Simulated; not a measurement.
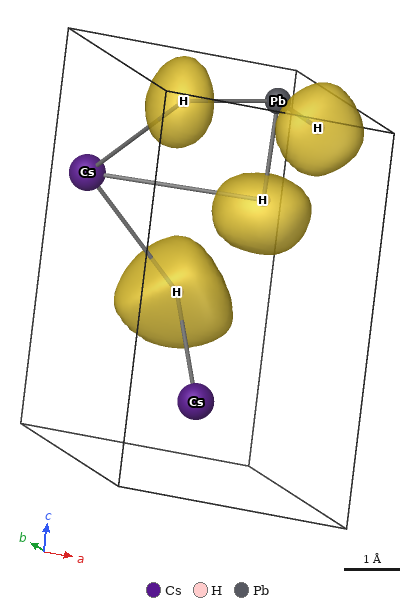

Figure. Cs$_{2}$H$_{4}$Pb. Isosurface of the ELF at 0.9 (yellow), seen slightly off an axis. Only the valence region is drawn (cores and ρ < 0.01 e/Å³ removed). Sticks mark near contacts.

Space group P1; a cell that goes back to a database of computed crystals (as listed there, or changed since), not necessarily the ambient phase; started from the Mn2B4Mo-71 prototype, which need not be the ambient phase; changed on purpose from its base cell (shaken).

Level of theory: DFT, PBEsol, plane waves, PAW.

Core electrons are frozen (PAW), and the valence fields are smoothed inside the atomic spheres.

Input file:

```
crystal:
  lattice:
    - [-2.0390650856, 1.7433844289, 9.9392121314]
    - [1.9840289431, -1.6906840063, 9.9190485101]
    - [2.0043883306, 1.6500848767, -9.9301403632]
  atoms:
    - { symbol: Cs, position: [0.1652672193, 0.1653334024, -0.0175366353] }
    - { symbol: Cs, position: [0.8309361621, 0.8189344473, 0.0002202055] }
    - { symbol: H, position: [0.353501408, 0.367379654, 0.0046124786] }
    - { symbol: H, position: [0.6394665503, 0.6486387009, 0.0033670473] }
    - { symbol: H, position: [0.4312120206, 0.9438270307, 0.4891573235] }
    - { symbol: H, position: [0.5623515624, 0.0526203115, 0.5022768638] }
    - { symbol: Pb, position: [-0.0089495493, 0.4986612383, 0.4900082828] }
kpoints:
  mp_grid: { grid: [6, 6, 6] }
hamiltonian:
  xc: pbesol
scf:
  occupations: { method: fermi_dirac, width: 0.05 }
relax:
  f_tol: 0.01
  cell: {}
  max_steps: 120
output:
  write_density: true
  write_potential: true
  elf: true
  volumetric_format: npy
```

Command:

```sh
dft run input.yaml --threads 4 --pin off --max-ram 4608MiB --backend cpu --events-out ev --progress --plain --runs-dir out
```

Below, planes, directions and counts refer to the conventional cell (a = 4.67 Å, b = 4.95 Å, c = 8.49 Å, α = 106.51°, β = 104.41°, γ = 90.73°).

The fields are those of the run's last geometry, not of the input's.

### What do the ELF domains correspond to?

The ELF exceeds this value in four regions around hydrogen nuclei, counted in one cell of 7 atoms. Any copies at cell faces, edges or corners count once. Along the contacts the grid gives the following. Pb–H (1.89 Å): the ELF climbs to about 1 towards the hydrogen. Cs–H (2.92 Å): the ELF climbs to about 1 towards the hydrogen.

Cost: the PBEsol relaxation behind this (7 atoms in its input) needed 11 min on 4 threads of Arm Neoverse V2, with a peak memory of 0.82 GiB. The host was shared with other jobs. The program was a development build.
